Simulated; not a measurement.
The structure in question:

```xyz
4
Lattice="3.7225 0.0000 0.0000 -1.8613 3.2238 0.0000 0.0000 0.0000 12.1576" Properties=species:S:1:pos:R:3 pbc="T T T"
Pm    0.0000    0.0000    0.0000
Pm    0.0000    0.0000    6.0788
Pm    0.0000    2.1492    3.0394
Pm    1.8613    1.0746    9.1182
```

Question: What would you see if this were drawn?

Answer: The element is promethium. It belongs to space group P6_3/mmc (No. 194) and has a primitive hexagonal lattice. Type of structure: double hexagonal close-packed (α-La type). The cell holds four atoms. Around each Pm lie twelve Pm at 3.72 Å. The bonds build a three-dimensional framework.

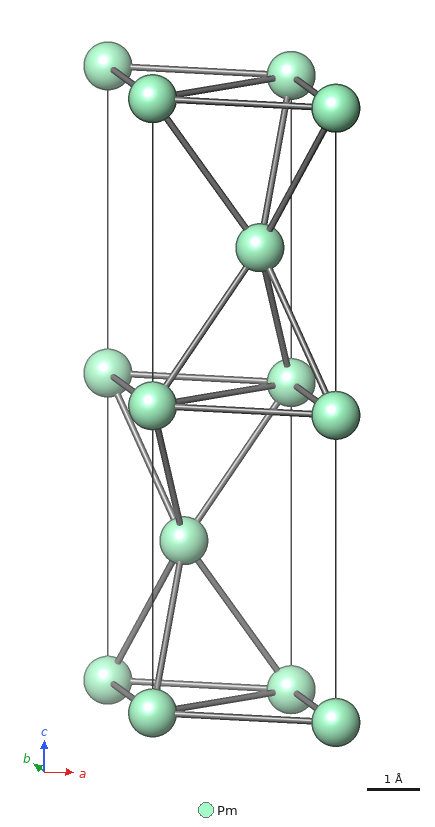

Structure drawing (ball-and-stick), viewed slightly off an axis. The frame is the conventional unit cell; atoms at its boundary are shown with their periodic copies.

The initial geometry was a structure type known for this element. It was relaxed at fixed volume with the program, DFT r2SCAN, scalar-relativistic, plane waves, PAW.

Run time: a run of the r2SCAN fixed-volume relaxation behind this (4 atoms in its input) took 2.5 min on 8 threads (processor not recorded). The program was a development build.
